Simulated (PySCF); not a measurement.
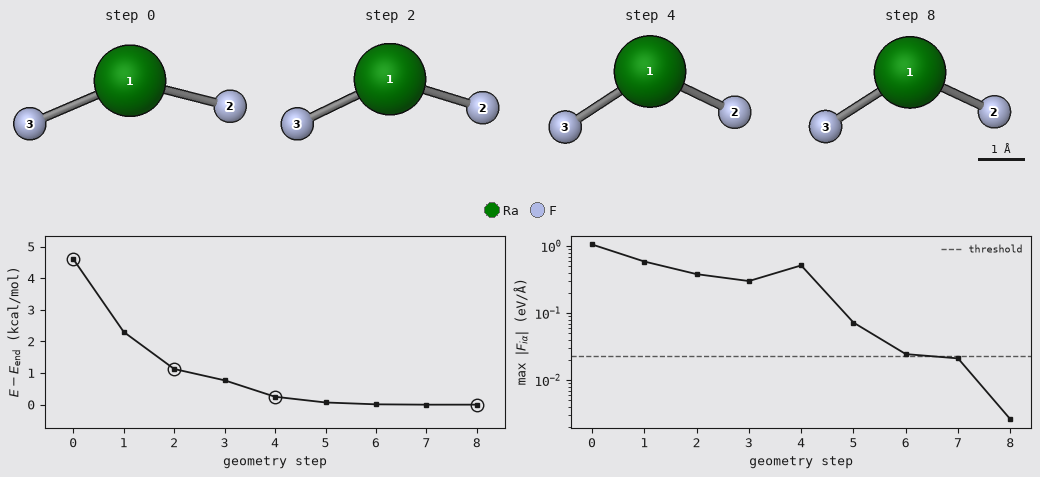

Frames of a relaxation of RaF₂, marked on the history of the run. The picture is a ball-and-stick view, seen from a free direction.

These are results of RKS PBE0, Ra CRENBL with ECP78, F def2-SVP; non-relativistic Hamiltonian with scalar-relativistic core potentials; density fitting in PySCF 2.14.0, not measurements. Set-up: symmetry kept (C2v).

Q: What happens along the run?

A: The largest moves after the best rigid fit, 0.37 Å, are those of F2 and F3. By element the largest moves are F 0.37 Å, Ra 0.24 Å. Among the contacts that change: Ra1–F2 2.417 → 2.298 Å. Bond angles that change, for instance: F2–Ra1–F3 131.8° → 108.1°. The energy falls by 4.61 kcal/mol in 8 geometry steps. The largest force component goes from 1.1 to 0.0026 eV/Å. From step 0 to 2: F atoms move most (0.17 Å), energy −3.48 kcal/mol. From step 2 to 4: Ra1 moves most (0.22 Å), energy −0.88 kcal/mol. From step 4 to 8: Ra1 moves most (0.03 Å), energy −0.25 kcal/mol.

```json
{"step": "0", "E − E(0), kcal/mol": "0.00", "largest force component, eV/Å": "1.0593"}
{"step": "1", "E − E(0), kcal/mol": "-2.31", "largest force component, eV/Å": "0.5898"}
{"step": "2", "E − E(0), kcal/mol": "-3.48", "largest force component, eV/Å": "0.3826"}
{"step": "3", "E − E(0), kcal/mol": "-3.84", "largest force component, eV/Å": "0.3017"}
{"step": "4", "E − E(0), kcal/mol": "-4.36", "largest force component, eV/Å": "0.5164"}
{"step": "5", "E − E(0), kcal/mol": "-4.54", "largest force component, eV/Å": "0.0725"}
{"step": "6", "E − E(0), kcal/mol": "-4.60", "largest force component, eV/Å": "0.0245"}
{"step": "7", "E − E(0), kcal/mol": "-4.61", "largest force component, eV/Å": "0.0212"}
{"step": "8", "E − E(0), kcal/mol": "-4.61", "largest force component, eV/Å": "0.0026"}
```

Run time: the PySCF run behind this (3 atoms in its input) needed 8 s of wall time on 2 threads of Arm Neoverse V2. The host was shared, so the time is rough.
